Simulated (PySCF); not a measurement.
# C2H4BF2Si (doublet): what the fields show

```xyz
10

B     2.4025   -0.2730   -0.3173
Si    0.5493   -0.0640   -0.1917
C    -1.2897    0.1496   -0.6598
C    -1.0447    0.1148    0.8614
F    -1.6374   -0.9189    1.5303
F    -1.3833    1.2550    1.5348
H     2.9154   -0.3241   -1.3691
H     3.0547   -0.3530    0.6519
H    -1.8820   -0.6770   -1.0380
H    -1.6759    1.0954   -1.0251
```

Geometry: GFN2-xTB.

Computed with PySCF, UKS B3LYP, pcH-1 on B C F H Si, non-relativistic, mean-field spin-orbit, GIAO.

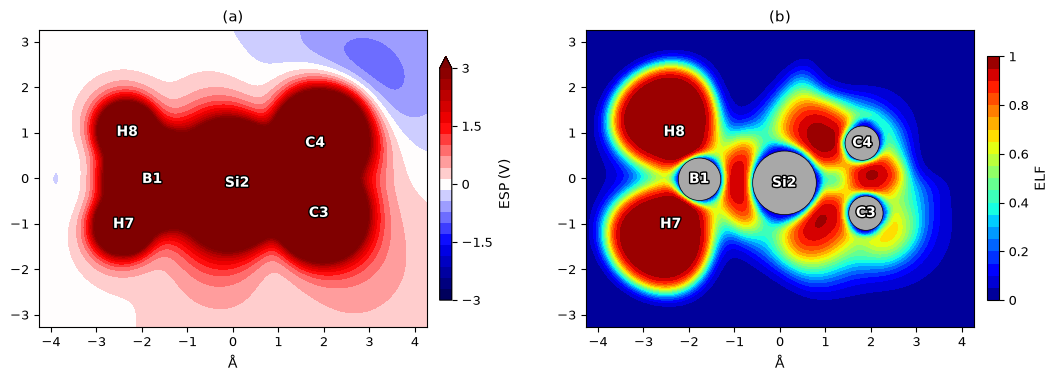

Figure 1. (a) electrostatic potential; (b) electron localisation function on the plane of atoms Si2, B1 and H8. Grey discs cover the atomic cores in the ELF map.

Q: Read the bonding off the picture.

A:
- Atoms in the plane: B, Si, C and H.
- C–C (1.54 Å): the ELF peaks at about 0.95 between the atoms, as expected for localised, covalent bonding.
- Si–B (1.87 Å): the ELF peaks at about 0.95 between the atoms (a covalent bond).
- C–Si (1.91 Å): the ELF peaks at about 0.85 between the atoms, as expected for a shared electron pair.
- B–H (1.17 Å): the ELF climbs to about 1 towards the hydrogen, as it does in any bond to H; a covalent bond by its length.
- In this plane, outside the dense part of the molecule, the potential is most negative (−0.8 V) near F5, which lies off the plane.

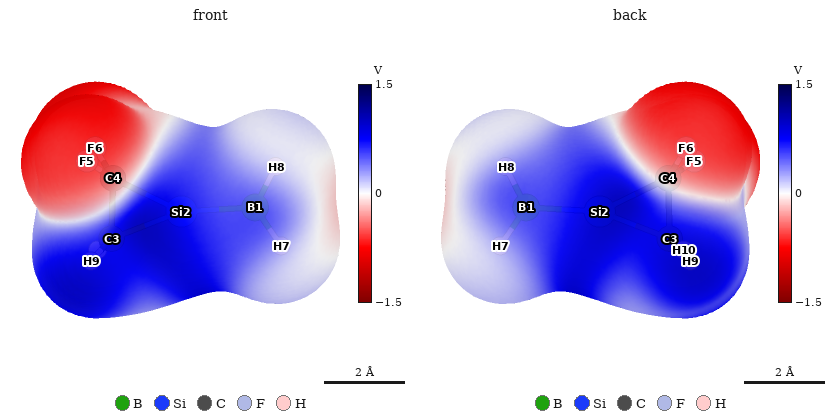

Figure 2. The molecular electrostatic potential painted on the density surface at 0.001 e/bohr³, seen from the front and from behind; the colour scale runs from red (negative) to blue (positive).

Q: Describe the electrostatic potential map.

A: The most negative region (about −0.9 V, or −21 kcal/mol for a unit charge) lies over F5 and F6, the most positive (about +1.0 V, or +23 kcal/mol for a unit charge) over Si2, H9 and H10.

Timing: the PySCF run behind this (10 atoms in its input) took 33 s (wall time) on one thread of Arm Neoverse V1, with a peak memory of 0.68 GiB. The host was shared with other jobs.
